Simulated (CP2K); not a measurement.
Consider trifluoroethylene at its PBE geometry (Å).

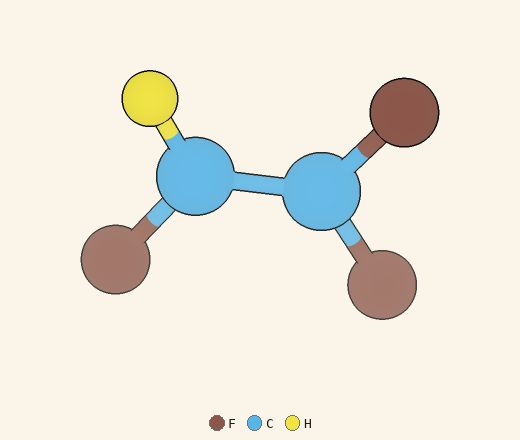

The molecule (fluorine brown, carbon blue, hydrogen yellow).

```xyz
6

F     1.4956    1.0044    0.1391
C     0.6968   -0.0972    0.0563
C    -0.6304    0.0166   -0.0533
F    -1.3101    1.1600   -0.0935
F    -1.4624   -1.0303   -0.1385
H     1.2104   -1.0534    0.0898
```

Method: CP2K XAS_TDP, all-electron GAPW, PBEh(45%), aug-cc-pVDZ, TDA, GW2X-corrected core level, no relativity.

Question: Predict the bright core excitations at the F K edge.

Leading lines: F1 689.29 eV and F4 690.68 eV. The leading line of an atom is its first one with 35 % of the strongest within 2.5 eV of its lowest line over the strength cut. Core ionisation energies at this level: F1 693.26 and F4 694.03 eV.

The first six lines of each atom with a strength over 0.0015:

```
            atom  energy (eV)  states  strength, one atom  above the computed threshold
F1 (bonded to C)       689.29       1              0.0322                              
                       690.49       1              0.0080                              
                       691.57       1              0.0044                              
                       692.84       1              0.0060                              
                       693.85       1              0.0026                           yes
                       693.99       1              0.0035                           yes
F4 (bonded to C)       690.68       1              0.0272                              
                       690.96       1              0.0102                              
                       692.47       1              0.0056                              
                       693.22       1              0.0151                              
                       693.36       1              0.0017                              
                       693.78       1              0.0017
```

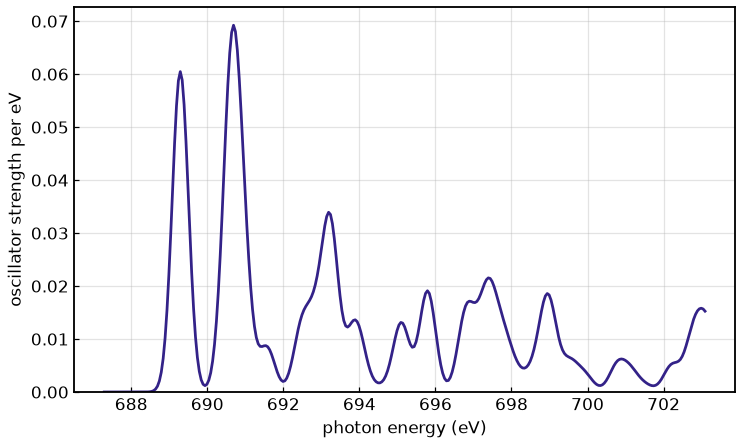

All atoms added, broadened by 0.5 eV.

Lines are vertical, at one geometry, with no vibrational structure. GW2X ionisation energies and lines can be off by 1 to 2 eV either way, and a good line position may hide errors that cancel. Atoms with the same bonds but other surroundings in this conformer are left out. These values hold no scalar relativity, about 0.7 eV for F 1s. Rydberg lines, and the discretised continuum above threshold, depend on the basis and the box.

Run time: 14 s on 2 threads of Arm Neoverse V2, shared host (CP2K, core-level spectrum, PBEh(45%), all-electron, C2HF3, 6 atoms, basis aug-cc-pVDZ).

[Banner, clock and machine lines of the logs are left out without a mark of their own.]

[Logs are printed without paths, hosts, clocks, repeated set-up lines and the standing remarks that a program may print on its own settings, such as how far it seeks lower states.]

[Hosts, paths, dates, database ids (printed as entryN), source tags and the programs' standing remarks are cut or masked in the printed files.]
